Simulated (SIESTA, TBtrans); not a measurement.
# Green-function transport: point contact of two Pb(111) tips, apexes (Pb and Pb) 3.41 Å apart as built, 3 x 3 cell, first of a series, part 3 of 4

Aim: the trend of the conductance over a series that starts from point contact of two Pb(111) tips, apexes (Pb and Pb) 3.41 Å apart as built, 3 x 3 cell. The current runs along the third cell vector; the first and last atoms are layers of the leads.

SIESTA 5.4.2 and TBtrans 5.4.2; LDA, numerical atomic orbitals (SZP), PseudoDojo norm-conserving files converted to PSML; Green functions with half-infinite leads (the session's first sound run).

So far, transmission at the Fermi level: step 4 (T(E) at 0 V, case apex distance 3.41 Å) 2.03; step 6 (another cell, case apex distance 3.56 Å) 1.71; step 8 (another cell, case apex distance 3.96 Å) 0.959.

**9. The junction at zero bias, case apex distance 4.46 Å**

This step: LDA, numerical atomic orbitals (SZP), PseudoDojo norm-conserving files converted to PSML; periodic run of the junction (SIESTA 5.4.2).

Changed here: apex distance 4.46 Å.

The input, DEV.fdf:

```
SystemLabel DEV
NumberOfAtoms 71
NumberOfSpecies 1
%block ChemicalSpeciesLabel
  1 82 Pb
%endblock ChemicalSpeciesLabel
LatticeConstant 1.0 Ang
%block LatticeVectors
  10.670241 0.000000 0.000000
  5.335121 9.240700 0.000000
  0.000000 0.000000 33.210311
%endblock LatticeVectors
AtomicCoordinatesFormat Ang
%block AtomicCoordinatesAndAtomicSpecies
  0.000000 0.000000 1.452036 1
  1.778374 3.080233 1.452036 1
  3.556747 6.160467 1.452036 1
  3.556747 0.000000 1.452036 1
  5.335121 3.080233 1.452036 1
  7.113494 6.160467 1.452036 1
  7.113494 0.000000 1.452036 1
  8.891868 3.080233 1.452036 1
  10.670241 6.160467 1.452036 1
  1.778374 1.026744 4.356108 1
  3.556747 4.106978 4.356108 1
  5.335121 7.187211 4.356108 1
  5.335121 1.026744 4.356108 1
  7.113494 4.106978 4.356108 1
  8.891868 7.187211 4.356108 1
  8.891868 1.026744 4.356108 1
  10.670241 4.106978 4.356108 1
  12.448615 7.187211 4.356108 1
  3.556747 2.053489 7.260180 1
  5.335121 5.133722 7.260180 1
  7.113494 8.213956 7.260180 1
  7.113494 2.053489 7.260180 1
  8.891868 5.133722 7.260180 1
  10.670241 8.213956 7.260180 1
  10.670241 2.053489 7.260180 1
  12.448615 5.133722 7.260180 1
  14.226988 8.213956 7.260180 1
  8.891868 3.080233 10.164251 1
  7.113494 6.160467 10.164251 1
  5.335121 3.080233 10.164251 1
  7.113494 4.106978 12.923120 1
  7.113494 4.106978 17.383120 1
  8.891868 3.080233 20.141988 1
  7.113494 6.160467 20.141988 1
  5.335121 3.080233 20.141988 1
  3.556747 2.053489 23.046060 1
  5.335121 5.133722 23.046060 1
  7.113494 8.213956 23.046060 1
  7.113494 2.053489 23.046060 1
  8.891868 5.133722 23.046060 1
  10.670241 8.213956 23.046060 1
  10.670241 2.053489 23.046060 1
  12.448615 5.133722 23.046060 1
  14.226988 8.213956 23.046060 1
  0.000000 0.000000 25.950132 1
  1.778374 3.080233 25.950132 1
  3.556747 6.160467 25.950132 1
  3.556747 0.000000 25.950132 1
  5.335121 3.080233 25.950132 1
  7.113494 6.160467 25.950132 1
  7.113494 0.000000 25.950132 1
  8.891868 3.080233 25.950132 1
  10.670241 6.160467 25.950132 1
  1.778374 1.026744 28.854204 1
  3.556747 4.106978 28.854204 1
  5.335121 7.187211 28.854204 1
  5.335121 1.026744 28.854204 1
  7.113494 4.106978 28.854204 1
  8.891868 7.187211 28.854204 1
  8.891868 1.026744 28.854204 1
  10.670241 4.106978 28.854204 1
  12.448615 7.187211 28.854204 1
  3.556747 2.053489 31.758275 1
  5.335121 5.133722 31.758275 1
  7.113494 8.213956 31.758275 1
  7.113494 2.053489 31.758275 1
  8.891868 5.133722 31.758275 1
  10.670241 8.213956 31.758275 1
  10.670241 2.053489 31.758275 1
  12.448615 5.133722 31.758275 1
  14.226988 8.213956 31.758275 1
%endblock AtomicCoordinatesAndAtomicSpecies
XC.Functional LDA
XC.Authors PW92
PAO.BasisSize SZP
PAO.EnergyShift 0.01 Ry
PAO.SplitNorm 0.15
Mesh.Cutoff 250 Ry
ElectronicTemperature 300 K
Spin non-polarized
MaxSCFIterations 200
SCF.MustConverge true
SCF.DM.Tolerance 0.0001
SCF.H.Tolerance 0.001 eV
SCF.Mixer.Method Pulay
SCF.Mixer.Weight 0.05
SCF.Mixer.History 10
WriteMullikenPop 1
%block kgrid.MonkhorstPack
  2 0 0 0.0
  0 2 0 0.0
  0 0 2 0.0
%endblock kgrid.MonkhorstPack
%block TS.Elecs
  Left
  Right
%endblock TS.Elecs
%block TS.Elec.Left
  HS ELEC.TSHS
  chemical-potential Left
  semi-inf-direction -A3
  electrode-position 1
  bulk false
  Eta 0.0001 eV
  Out-of-core true
  tbt.Out-of-core false
%endblock TS.Elec.Left
%block TS.Elec.Right
  HS ELEC.TSHS
  chemical-potential Right
  semi-inf-direction +A3
  electrode-position end -1
  bulk false
  Eta 0.0001 eV
  Out-of-core true
  tbt.Out-of-core false
%endblock TS.Elec.Right
%block TS.ChemPots
  Left
  Right
%endblock TS.ChemPots
%block TS.ChemPot.Left
  mu V/2
  contour.eq
    begin
      C-Left
      T-Left
    end
%endblock TS.ChemPot.Left
%block TS.Contour.C-Left
  part circle
  from -40.0 eV + V/2 to -10 kT + V/2
  points 25
  method g-legendre
%endblock TS.Contour.C-Left
%block TS.Contour.T-Left
  part tail
  from prev to inf
  points 10
  method g-fermi
%endblock TS.Contour.T-Left
%block TS.ChemPot.Right
  mu -V/2
  contour.eq
    begin
      C-Right
      T-Right
    end
%endblock TS.ChemPot.Right
%block TS.Contour.C-Right
  part circle
  from -40.0 eV - V/2 to -10 kT - V/2
  points 25
  method g-legendre
%endblock TS.Contour.C-Right
%block TS.Contour.T-Right
  part tail
  from prev to inf
  points 10
  method g-fermi
%endblock TS.Contour.T-Right
TS.Elecs.Neglect.Principal true
TS.Contours.Eq.Pole 2.5 eV
%block TS.Contours.nEq
  neq
%endblock TS.Contours.nEq
%block TS.Contour.nEq.neq
  part line
  from -|V|/2 - 5 kT to |V|/2 + 5 kT
  delta 0.02 eV
  method mid-rule
%endblock TS.Contour.nEq.neq
SaveElectrostaticPotential true
DM.UseSaveDM true
SolutionMethod diagon
TS.HS.Save true
```

Run with:

```sh
> OMP_NUM_THREADS=1 mpirun -n 4 siesta DEV.fdf > s3.scf0.out
```

Output:

```text
[...]
initatomlists: Number of atoms, orbitals, and projectors:     71   994  1278
siesta: k-grid: Number of k-points = 8
Attempting to read DM from file... Failed...
InitMesh: MESH = 90 x 90 x 320 = 2592000
[...]
iscf     Eharris(eV)        E_KS(eV)     FreeEng(eV)     dDmax    Ef(eV) dHmax(eV)
[...]
scf:   19  -135664.405227  -135664.405219  -135664.540123  0.000063 -3.553311  0.004853
   scf:   20  -135664.405211  -135664.405215  -135664.540127  0.000079 -3.553166  0.002583
   scf:   21  -135664.405209  -135664.405212  -135664.540128  0.000047 -3.553121  0.001462
   scf:   22  -135664.405210  -135664.405211  -135664.540128  0.000015 -3.553117  0.000997
[...]
SCF Convergence by DM+H criterion
max |DM_out - DM_in|         :     0.0000149075
max |H_out - H_in|      (eV) :     0.0009965176
SCF cycle converged after 22 iterations
siesta:         Total = -135664.405211
siesta:         Fermi =      -3.553117
dhscf: Vacuum level (max, mean) =    0.421709    0.243144 eV
Job completed
```

Wall time 8.2 min (4 MPI ranks of Arm Neoverse N1, shared host); peak memory 1.7 GiB.

The largest force on an atom between the electrode layers is 1.4 eV/Å, so this geometry lies well off its minimum at this level.

**10. T(E) at 0 V, case apex distance 4.46 Å**

This step: LDA, numerical atomic orbitals (SZP), PseudoDojo norm-conserving files converted to PSML; Hamiltonian of the periodic cell between leads' self-energies (TBtrans 5.4.2).

The input, TBT.fdf:

```
TS.Voltage 0 eV
TBT.HS DEV.TSHS
%block TBT.k
  4 0 0 0.0
  0 4 0 0.0
  0 0 1 0.0
%endblock TBT.k
%block TBT.Contour.line
  from -1.02 eV to 1.02 eV
  delta 0.04 eV
  method mid-rule
%endblock TBT.Contour.line
TBT.T.Bulk true
TBT.DOS.Gf true
TBT.T.Eig 3
TBT.Elecs.Eta 0.0001 eV
%include DEV.fdf
```

Run with:

```sh
> OMP_NUM_THREADS=1 mpirun -n 4 tbtrans TBT.fdf > s3.tbt0.out
```

Output:

```text
[set-up: chosen lines alone; mixer, timer, moment and ruler lines and repeats of a warning are left out throughout]
                           *  WELCOME TO TBtrans  *
reinit: Reading from file TBT.fdf
reinit: System Label: DEV
tbt: Number of transport k-points = 10
tbt: Electronic temperature (reference)             =  300.0000 K
tbt: No applied bias
tbt:           >> Electrodes <<
tbt: >> Left
tbt:   Chemical shift                               =    0.000000 eV
tbt:   Electronic temperature                       =  300.000000 K
[...]
tbt:   Electronic temperature                       =  300.000000 K
tbt:   Electrode self-energy imaginary Eta          =  0.1000E-03 eV
ts:              >> TBtrans contour <<
 Left principal cell is perfect!
 Right principal cell is perfect!
Region (17): [A]-device
  [ 28 -- 44 ]
  [ 1 -- 27 ]
  [ 28 -- 31 ]
  [ 45 -- 71 ]
  [ 33 -- 44 ]
Region (3): [TRI] device region
tbt: [memory] sum of electrode and sparse: 34.592 MB
tbt: Estimated file size of DEV.TBT.nc: 1.956 MB
[...]
Currents (ensure entire Fermi function window):
Left -> Right, V [V] / I [A]:  0.00000     V /  0.00000     A
Left -> Right, V [V] / P [W]:  0.00000     V /  0.00000     W
```

It took 19 min on 4 MPI ranks; peak memory 0.45 GiB.

One spin. Table of transmission by energy, zero at the Fermi level:

```
energy (eV)  transmission
     -1.000         0.151
     -0.920         0.126
     -0.800         0.168
     -0.720         0.195
     -0.600         0.258
     -0.520         0.300
     -0.400         0.359
     -0.320         0.371
     -0.200         0.343
     -0.120         0.363
      0.000         0.397
      0.120         0.447
      0.200         0.470
      0.320         0.518
      0.400         0.543
      0.480         0.560
      0.600         0.600
      0.720         0.648
      0.800         0.673
      0.880         0.684
      1.000         0.717
```

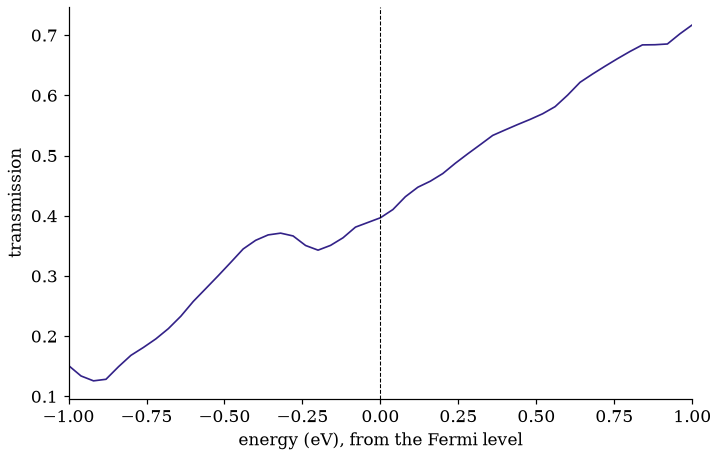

Transmission against energy.

The conductance is 0.400 G0, 0.20 times that of the case apex distance 3.41 Å. The largest eigenchannels at the Fermi level pass 0.26, 0.086 and 0.052 (means over the transverse mesh).

**11. Self-consistent junction, 0 V, case apex distance 5.06 Å**

This step: LDA, numerical atomic orbitals (SZP), PseudoDojo norm-conserving files converted to PSML; periodic run of the junction (SIESTA 5.4.2).

Changed here: apex distance 5.06 Å.

Edit DEV.fdf of step 9 so:

```diff
@@ -10,3 +10,3 @@
   5.335121 9.240700 0.000000
-  0.000000 0.000000 33.210311
+  0.000000 0.000000 33.810311
 %endblock LatticeVectors
@@ -45,42 +45,42 @@
   7.113494 4.106978 12.923120 1
-  7.113494 4.106978 17.383120 1
-  8.891868 3.080233 20.141988 1
-  7.113494 6.160467 20.141988 1
-  5.335121 3.080233 20.141988 1
-  3.556747 2.053489 23.046060 1
-  5.335121 5.133722 23.046060 1
-  7.113494 8.213956 23.046060 1
-  7.113494 2.053489 23.046060 1
-  8.891868 5.133722 23.046060 1
-  10.670241 8.213956 23.046060 1
-  10.670241 2.053489 23.046060 1
-  12.448615 5.133722 23.046060 1
-  14.226988 8.213956 23.046060 1
-  0.000000 0.000000 25.950132 1
-  1.778374 3.080233 25.950132 1
-  3.556747 6.160467 25.950132 1
-  3.556747 0.000000 25.950132 1
-  5.335121 3.080233 25.950132 1
-  7.113494 6.160467 25.950132 1
-  7.113494 0.000000 25.950132 1
-  8.891868 3.080233 25.950132 1
-  10.670241 6.160467 25.950132 1
-  1.778374 1.026744 28.854204 1
-  3.556747 4.106978 28.854204 1
-  5.335121 7.187211 28.854204 1
-  5.335121 1.026744 28.854204 1
-  7.113494 4.106978 28.854204 1
-  8.891868 7.187211 28.854204 1
-  8.891868 1.026744 28.854204 1
-  10.670241 4.106978 28.854204 1
-  12.448615 7.187211 28.854204 1
-  3.556747 2.053489 31.758275 1
-  5.335121 5.133722 31.758275 1
-  7.113494 8.213956 31.758275 1
-  7.113494 2.053489 31.758275 1
-  8.891868 5.133722 31.758275 1
-  10.670241 8.213956 31.758275 1
-  10.670241 2.053489 31.758275 1
-  12.448615 5.133722 31.758275 1
-  14.226988 8.213956 31.758275 1
+  7.113494 4.106978 17.983120 1
+  8.891868 3.080233 20.741988 1
+  7.113494 6.160467 20.741988 1
+  5.335121 3.080233 20.741988 1
+  3.556747 2.053489 23.646060 1
+  5.335121 5.133722 23.646060 1
+  7.113494 8.213956 23.646060 1
+  7.113494 2.053489 23.646060 1
+  8.891868 5.133722 23.646060 1
+  10.670241 8.213956 23.646060 1
+  10.670241 2.053489 23.646060 1
+  12.448615 5.133722 23.646060 1
+  14.226988 8.213956 23.646060 1
+  0.000000 0.000000 26.550132 1
+  1.778374 3.080233 26.550132 1
+  3.556747 6.160467 26.550132 1
+  3.556747 0.000000 26.550132 1
+  5.335121 3.080233 26.550132 1
+  7.113494 6.160467 26.550132 1
+  7.113494 0.000000 26.550132 1
+  8.891868 3.080233 26.550132 1
+  10.670241 6.160467 26.550132 1
+  1.778374 1.026744 29.454204 1
+  3.556747 4.106978 29.454204 1
+  5.335121 7.187211 29.454204 1
+  5.335121 1.026744 29.454204 1
+  7.113494 4.106978 29.454204 1
+  8.891868 7.187211 29.454204 1
+  8.891868 1.026744 29.454204 1
+  10.670241 4.106978 29.454204 1
+  12.448615 7.187211 29.454204 1
+  3.556747 2.053489 32.358275 1
+  5.335121 5.133722 32.358275 1
+  7.113494 8.213956 32.358275 1
+  7.113494 2.053489 32.358275 1
+  8.891868 5.133722 32.358275 1
+  10.670241 8.213956 32.358275 1
+  10.670241 2.053489 32.358275 1
+  12.448615 5.133722 32.358275 1
+  14.226988 8.213956 32.358275 1
 %endblock AtomicCoordinatesAndAtomicSpecies
```

Run with:

```sh
> OMP_NUM_THREADS=1 mpirun -n 4 siesta DEV.fdf > s4.scf0.out
```

Output:

```text
[...]
initatomlists: Number of atoms, orbitals, and projectors:     71   994  1278
siesta: k-grid: Number of k-points = 8
Attempting to read DM from file... Failed...
InitMesh: MESH = 90 x 90 x 324 = 2624400
[...]
iscf     Eharris(eV)        E_KS(eV)     FreeEng(eV)     dDmax    Ef(eV) dHmax(eV)
[...]
scf:   19  -135664.248492  -135664.248491  -135664.380509  0.000089 -3.544930  0.006172
   scf:   20  -135664.248484  -135664.248487  -135664.380514  0.000062 -3.544793  0.004629
   scf:   21  -135664.248478  -135664.248483  -135664.380518  0.000121 -3.544639  0.001201
   scf:   22  -135664.248480  -135664.248482  -135664.380518  0.000015 -3.544626  0.000965
[...]
SCF Convergence by DM+H criterion
max |DM_out - DM_in|         :     0.0000146214
max |H_out - H_in|      (eV) :     0.0009645428
SCF cycle converged after 22 iterations
siesta:         Total = -135664.248482
siesta:         Fermi =      -3.544626
dhscf: Vacuum level (max, mean) =    0.418061    0.201403 eV
Job completed
```

Elapsed: 8.4 min, on 4 MPI ranks; peak memory 1.7 GiB.

The largest force on an atom between the electrode layers is 1.6 eV/Å, so this geometry lies well off its minimum at this level.

**12. T(E) at 0 V**

This step: LDA, numerical atomic orbitals (SZP), PseudoDojo norm-conserving files converted to PSML; Hamiltonian of the periodic cell between leads' self-energies (TBtrans 5.4.2).

TBT.fdf is that of step 10.

Run with:

```sh
> OMP_NUM_THREADS=1 mpirun -n 4 tbtrans TBT.fdf > s4.tbt0.out
```

Output:

```text
[set-up: chosen lines alone; mixer, timer, moment and ruler lines and repeats of a warning are left out throughout]
                           *  WELCOME TO TBtrans  *
reinit: Reading from file TBT.fdf
reinit: System Label: DEV
tbt: Number of transport k-points = 10
tbt: Electronic temperature (reference)             =  300.0000 K
tbt: No applied bias
tbt:           >> Electrodes <<
tbt: >> Left
tbt:   Chemical shift                               =    0.000000 eV
tbt:   Electronic temperature                       =  300.000000 K
tbt:   Electrode self-energy imaginary Eta          =  0.1000E-03 eV
tbt: >> Right
tbt:   Chemical shift                               =    0.000000 eV
tbt:   Electronic temperature                       =  300.000000 K
tbt:   Electrode self-energy imaginary Eta          =  0.1000E-03 eV
ts:              >> TBtrans contour <<
 Left principal cell is perfect!
 Right principal cell is perfect!
Region (17): [A]-device
  [ 28 -- 44 ]
  [ 1 -- 27 ]
  [ 28 -- 31 ]
  [ 45 -- 71 ]
  [ 33 -- 44 ]
Region (3): [TRI] device region
tbt: [memory] sum of electrode and sparse: 34.591 MB
tbt: Estimated file size of DEV.TBT.nc: 1.956 MB
```

It took 15 min on 4 MPI ranks; peak memory 0.45 GiB.

The run was cut off at its time limit.

The time given ran out before the run ended, so this step gives no result.

(Part 3 of 4 ends here.)

[Logs are printed without paths, hosts, clocks, repeated set-up lines and the standing remarks that a program may print on its own settings, such as how far it seeks lower states.]

[Hosts, paths, dates, database ids (printed as entryN), source tags and the programs' standing remarks are cut or masked in the printed files.]

[The hand estimate by Mott's formula is printed only where it lies within 25 % of the full integral.]
